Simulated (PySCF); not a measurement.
Consider C₆H₉FOSi (SMILES C=CC[SiH2]/C(F)=C/C=O).

```xyz
18

C     1.6717    1.2815   -1.1030
C     1.9834    0.5349   -0.0591
C     1.8104   -0.9462   -0.0023
Si    0.2525   -1.4138    1.0038
C    -1.2172   -0.6864    0.0364
F    -1.5816   -1.4251   -1.0331
C    -1.8596    0.4612    0.2761
C    -2.9451    0.9902   -0.5444
O    -3.5274    2.0223   -0.3231
H     1.2822    0.8493   -2.0106
H     1.7985    2.3501   -1.1011
H     2.3697    0.9928    0.8420
H     1.7211   -1.3490   -1.0128
H     2.6858   -1.4037    0.4596
H     0.0725   -2.8649    1.0525
H     0.2450   -0.7923    2.3279
H    -1.5639    1.0461    1.1332
H    -3.2068    0.3594   -1.4136
```

Geometry: GFN2-xTB.

Theory: PySCF 2.14.0, PBE0/pcSseg-1, SCF density, gas phase, non-relativistic.

What will maps of the electron density and electron localisation function show?

C–O (1.21 Å): the density is about 3.3 e/Å³ at the midpoint; the ELF peaks at about 0.85 between the atoms (a multiple bond).
C–C (1.34 Å): ρ at the midpoint is about 2.3 e/Å³; the ELF peaks at about 0.95 between the atoms: a multiple bond.
C–F (1.35 Å): ρ at the midpoint is about 2.2 e/Å³, with its minimum of 1.7 e/Å³ about 0.5 Å from C; the ELF peaks at about 0.85 between the atoms: a polar covalent bond.
C–Si (1.90 Å): ρ at the midpoint is about 0.93 e/Å³; the ELF peaks at about 1 between the atoms, as expected for a covalent bond.

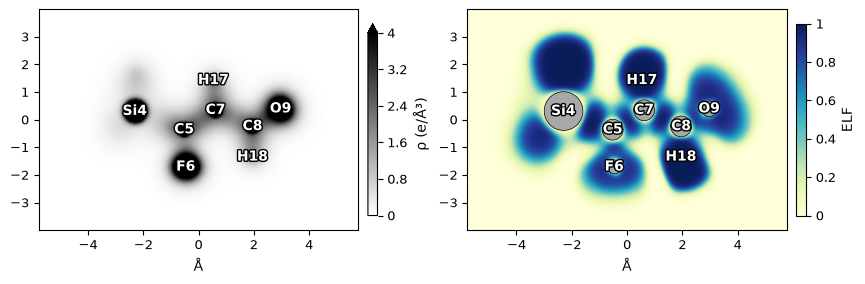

Computed electron density and electron localisation function on the plane of atoms C8, C7 and H17, in this order. Grey discs cover the atomic cores in the ELF map. 

Time and hardware: the PBE0/pcSseg-1 NMR shielding run behind this (18 atoms in its input) needed 86 s of wall time on one thread of Arm Neoverse N1, with a peak memory of 0.93 GiB. The host was shared with other jobs.
